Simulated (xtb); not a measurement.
# A workflow on BGeH5Br− (SMILES [GeH3][BH2-]Br)

Wanted: an optimisation with harmonic vibrations (singlet BGeH5Br−, GFN2-xTB), then a single-point energy (doublet [BGeH5Br]2−, GFN2-xTB), then an optimisation with harmonic vibrations (doublet [BGeH5Br]2−, GFN2-xTB), then ionisation and attachment energies (singlet BGeH5Br−, GFN1-xTB) of BBrGeH5. 

The calculation is run with xtb 6.7.1 later snapshot.

## 1. Starting point

BGeH5Br− has 8 atoms, charge -1, and is taken as a singlet. SMILES: `[GeH3][BH2-]Br`. Geometry: a GFN2-xTB relaxation, a rough one for these elements and not checked as a minimum. The run starts from this shape.

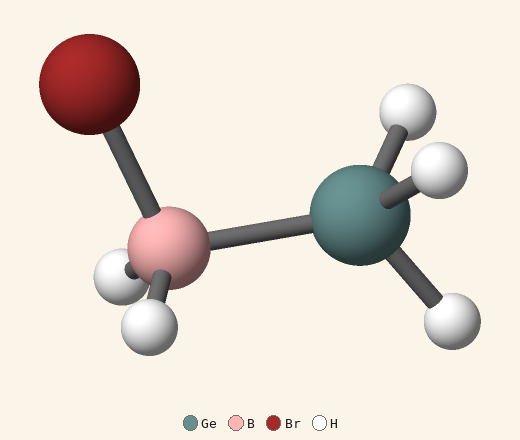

Viewed from a chosen angle; germanium teal, boron pink, bromine red, hydrogen white.

## 2. An optimisation with harmonic vibrations at GFN2-xTB (run 1)

File input.xyz:

```xyz
8
BBrGeH5
Ge    -0.60414000     0.64111000    -0.26215000
B      0.65834000    -0.92925000     0.12524000
Br     1.74416000    -0.42756000     1.74088000
H     -1.60077000     0.60416000    -1.44882000
H     -0.03109000     2.04258000    -0.55609000
H     -1.61703000     1.10216000     0.80594000
H      0.03684000    -1.92405000     0.38704000
H      1.41370000    -1.10915000    -0.79204000
```

Command:

```console
$ xtb input.xyz --ohess tight --chrg -1 --uhf 0 --gfn 2 > xtb.out 2> xtb.err
```

Output (excerpt; [...] marks lines left out):

```text
* xtb version 6.7.1
[...]
          :  # basis functions                  29          :
[...]
          :  # electrons                        20          :
[...]
          :  Hamiltonian                  GFN2-xTB          :
[...]
          :  net charge                         -1          :
          :  unpaired electrons                  0          :
[...]
   *** convergence criteria satisfied after 16 iterations ***
[...]
   *** GEOMETRY OPTIMIZATION CONVERGED AFTER 1 ITERATIONS ***
[...]
   *** convergence criteria satisfied after 3 iterations ***
[...]
         ::                     SUMMARY                     ::
         :::::::::::::::::::::::::::::::::::::::::::::::::::::
         :: total energy             -10.081802311197 Eh    ::
         :: gradient norm              0.000169903946 Eh/a0 ::
         :: HOMO-LUMO gap              7.079750558453 eV    ::
         ::.................................................::
         :: SCC energy               -10.120023452572 Eh    ::
         :: -> isotropic ES            0.132307893103 Eh    ::
         :: -> anisotropic ES         -0.013464806845 Eh    ::
         :: -> anisotropic XC         -0.026990790461 Eh    ::
         :: -> dispersion             -0.006759346879 Eh    ::
         :: repulsion energy           0.038221141375 Eh    ::
         :: add. restraining           0.000000000000 Eh    ::
         :: total charge              -1.000000000000 e     ::
         :::::::::::::::::::::::::::::::::::::::::::::::::::::
[...]
        10        2.0000           -0.2062126              -5.6113 (HOMO)
        11                          0.0539634               1.4684 (LUMO)
[...]
     #   Z          covCN         q      C6AA      α(0)
     1  32          3.845     0.099   169.666    23.376
     2   5          3.636     0.280    17.821     6.883
     3  35          0.966    -0.447   197.762    22.674
     4   1          0.923    -0.178     9.298     4.769
     5   1          0.926    -0.155     7.968     4.414
     6   1          0.926    -0.155     7.967     4.414
     7   1          0.926    -0.222    12.606     5.552
     8   1          0.926    -0.222    12.605     5.552
[...]
molecular dipole:
                 x           y           z       tot (Debye)
 q only:       -0.821       0.133      -0.868
   full:       -1.609      -0.179      -2.003       6.547
molecular quadrupole (traceless):
[...]
 projected vibrational frequencies (cm⁻¹)
eigval :       -0.00    -0.00    -0.00     0.00     0.00     0.00
eigval :       96.27   100.72   316.55   333.67   501.64   511.34
eigval :      712.64   887.03   913.45   926.20   978.78  1060.50
eigval :     1232.80  1610.72  1727.07  1754.10  2333.78  2368.68
 reduced masses (amu)
    1:      4.03    2:     13.49    3:     21.02    4:     15.29    5:     16.57    6:      3.28
    7:      6.01    8:      1.09    9:      1.05   10:      1.33   11:      5.21   12:      4.28
   13:      1.39   14:      1.05   15:      1.02   16:      1.02   17:      1.02   18:      1.14
[...]
         ::                  THERMODYNAMIC                  ::
         :::::::::::::::::::::::::::::::::::::::::::::::::::::
         :: total free energy         -10.071123841148 Eh   ::
         ::.................................................::
         :: total energy              -10.081802311197 Eh   ::
         :: zero point energy           0.041840644321 Eh   ::
         :: G(RRHO) w/o ZPVE           -0.031162174272 Eh   ::
         :: G(RRHO) contrib.            0.010678470049 Eh   ::
         :::::::::::::::::::::::::::::::::::::::::::::::::::::
[...]
          | TOTAL ENERGY              -10.081802311197 Eh   |
          | TOTAL ENTHALPY            -10.033136259035 Eh   |
          | TOTAL FREE ENERGY         -10.071123841148 Eh   |
          | GRADIENT NORM               0.000169904526 Eh/α |
[...]
```

Standard error:

```text
normal termination of xtb
```

It also wrote xtbopt.xyz:

```text
8
 energy: -10.081802311197 gnorm: 0.000169903946 xtb: 6.7.1
Ge          -0.60413755822636        0.64111270572661       -0.26214901009961
B            0.65833557162222       -0.92925322846328        0.12523932380613
Br           1.74416383810263       -0.42756609401692        1.74087465795278
H           -1.60077189394672        0.60416585296147       -1.44881546670567
H           -0.03108124621333        2.04257919220577       -0.55609345644582
H           -1.61702141580975        1.10216987334842        0.80594372086129
H            0.03683127673676       -1.92404951735932        0.38704322950194
H            1.41369142773455       -1.10915878445510       -0.79204299890596
```

Wall time 0.12 s (1 thread of Arm Neoverse V2, shared host).

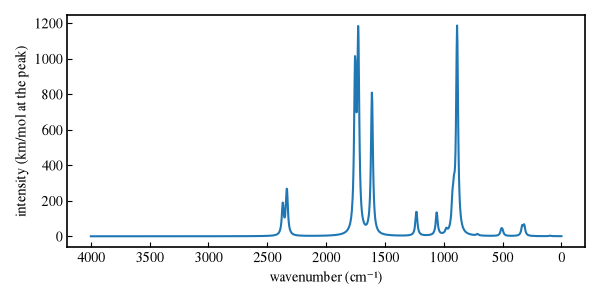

Harmonic infrared spectrum, unscaled, lines broadened by 10 cm⁻¹.

## 3. Doublet [BGeH5Br]2−: the energy at GFN2-xTB (run 2)

File .CHRG:

```
-2
```

File .UHF:

```
1
```

File start.xyz:

```xyz
8

Ge    -0.604140     0.641110    -0.262150
B      0.658340    -0.929250     0.125240
Br     1.744160    -0.427560     1.740880
H     -1.600770     0.604160    -1.448820
H     -0.031090     2.042580    -0.556090
H     -1.617030     1.102160     0.805940
H      0.036840    -1.924050     0.387040
H      1.413700    -1.109150    -0.792040
```

Command:

```console
$ xtb --sp --gfn 2 -- start.xyz > out.txt 2> xtb.err
```

Output (excerpt; [...] marks lines left out):

```text
* xtb version 6.7.1
[...]
          :  # basis functions                  29          :
[...]
          :  # electrons                        21          :
[...]
          :  Hamiltonian                  GFN2-xTB          :
[...]
          :  net charge                         -2          :
          :  unpaired electrons                  1          :
[...]
   *** convergence criteria satisfied after 28 iterations ***
[...]
         ::                     SUMMARY                     ::
         :::::::::::::::::::::::::::::::::::::::::::::::::::::
         :: total energy              -9.916553377857 Eh    ::
         :: gradient norm              0.122135537794 Eh/a0 ::
         :: HOMO-LUMO gap              0.029863119013 eV    ::
         ::.................................................::
         :: SCC energy                -9.954774519232 Eh    ::
         :: -> isotropic ES            0.432457173538 Eh    ::
         :: -> anisotropic ES         -0.048053763548 Eh    ::
         :: -> anisotropic XC         -0.066186435595 Eh    ::
         :: -> dispersion             -0.011773649367 Eh    ::
         :: repulsion energy           0.038221141375 Eh    ::
         :: add. restraining           0.000000000000 Eh    ::
         :: total charge              -2.000000000101 e     ::
         :::::::::::::::::::::::::::::::::::::::::::::::::::::
[...]
        11        0.6405            0.2685752               7.3083 (HOMO)
        12        0.3595            0.2696726               7.3382 (LUMO)
[...]
     #   Z          covCN         q      C6AA      α(0)
     1  32          3.845     0.040   170.941    23.463
     2   5          3.636     0.294    17.629     6.846
     3  35          0.966    -0.694   205.329    23.104
     4   1          0.923    -0.342    31.334     8.754
     5   1          0.926    -0.296    21.898     7.318
     6   1          0.926    -0.296    21.901     7.318
     7   1          0.926    -0.353    34.288     9.157
     8   1          0.926    -0.353    34.271     9.155
[...]
          | TOTAL ENERGY               -9.916553377857 Eh   |
          | GRADIENT NORM               0.122135537794 Eh/α |
          | HOMO-LUMO GAP               0.029863119013 eV   |
           -------------------------------------------------
[...]
```

Standard error:

```text
normal termination of xtb
```

It took 0.021 s on 1 thread of Arm Neoverse V2, shared host.

(Continued in part 2 of 2.)
